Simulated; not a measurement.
## MoPb2 (built on the sites of a database entry of Ge2Mo): heat capacity C_V against temperature, fitted and tested on a withheld row

System: MoPb2 (built on the sites of a database entry of Ge2Mo), 2 Pb and 1 Mo in the cell, space group I4/mmm. Cell as run: a = 5.511, b = 5.511, c = 5.511 Å, angles 141.4, 141.4, 55.7°, 3 atoms. From the study “MoPb2 (built on the sites of a database entry of Ge2Mo): from the cell to its phonons”.

Method: DFT PBEsol, scalar-relativistic, plane waves, PAW. Settings shared by all rows: cutoff 420 eV, 16×16×16 k-mesh, 2×2×2 q-mesh, Methfessel-Paxton occupations, smearing width 0.2 eV. The program's warnings: eigensolver not converged and phonon interpolation lacks quadrupole term. The q mesh stands for a supercell only 7.3 Å across, so branches between the solved wavevectors are rough. Spin-orbit coupling is left out, which can matter for the heavy elements here. A phonon run warned that its eigensolver left some bands unconverged in a pass. The starting cell was built on a prototype and not taken from a measurement, so the phase need not exist. These are harmonic frequencies at zero temperature: anharmonic shifts, linewidths and thermal expansion are left out.

Harmonic thermodynamic functions per atom, from the density of states. Interpolated from a 2×2×2 q mesh, rough between the solved points.

Computed values, one withheld:

```tsv
temperature (K)	heat capacity C_V (J/mol-atom/K)
0	0.00
50	12.62
100	20.43
200	23.67
300	24.36
400	24.62
500	?
600	24.80
700	24.84
800	24.86
900	24.88
1000	24.89
```

Fit the rows given and predict the heat capacity C_V at temperature = 500 K.

**Law.** At high temperature the harmonic heat capacity approaches 3R as C_V = 3R (1 − Θ²/20T² + b/T⁴), a parabola in 1/T², with Θ the second-moment Debye temperature. Only rows above 0.85 × 3R are used. In symbols, C_V = c0 + c1 w + c2 w², w = 10⁴/T², with heat capacity C_V in J/mol-atom/K.

**Fit.** Least squares on 8 rows gives c0 = 24.946, c1 = -5.3477 and c2 = 0.9669.

```tsv
temperature (K)	w	computed	fit	computed − fit
200	0.25	23.67	23.670	0.000
300	0.11111	24.36	24.364	-0.004
400	0.0625	24.62	24.616	0.004
600	0.027778	24.80	24.798	0.002
700	0.020408	24.84	24.837	0.003
800	0.015625	24.86	24.863	-0.003
900	0.012346	24.88	24.880	0.000
1000	0.01	24.89	24.893	-0.003
```

The intercept, 24.95, stands against 3R = 24.94 J/(mol K). From the linear term, Θ = √(−20 × 10⁴ c1 / c0) = 207 K.

**Prediction.** At temperature = 500 K, w = 0.04, so the law predicts 24.734 J/mol-atom/K. The computed value is 24.73 J/mol-atom/K, within one unit of its last digit of the prediction. The row lies between fitted rows, so this is an interpolation. The miss is of the size of the rounding of the printed values.

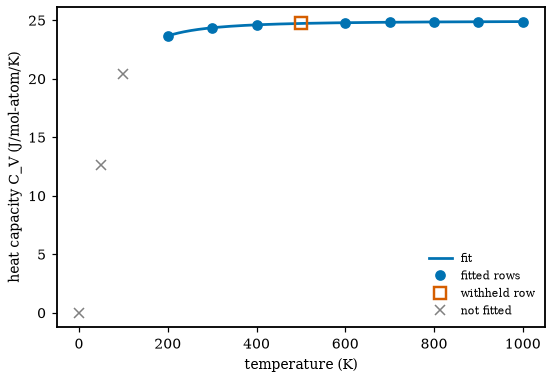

The rows, the fitted law and the withheld row.

The run (DFPT phonons, PBEsol, MoPb2, 3 atoms, k-mesh 16×16×16, cutoff 420 eV, q-mesh 2×2×2) took 4.5 min on 8 threads of Intel Xeon 6975P-C (Granite Rapids), shared host.

[Logs are printed without paths, hosts, clocks, repeated set-up lines and the standing remarks that a program may print on its own settings, such as how far it seeks lower states.]

[Hosts, paths, dates, database ids (printed as entryN), source tags and the programs' standing remarks are cut or masked in the printed files.]
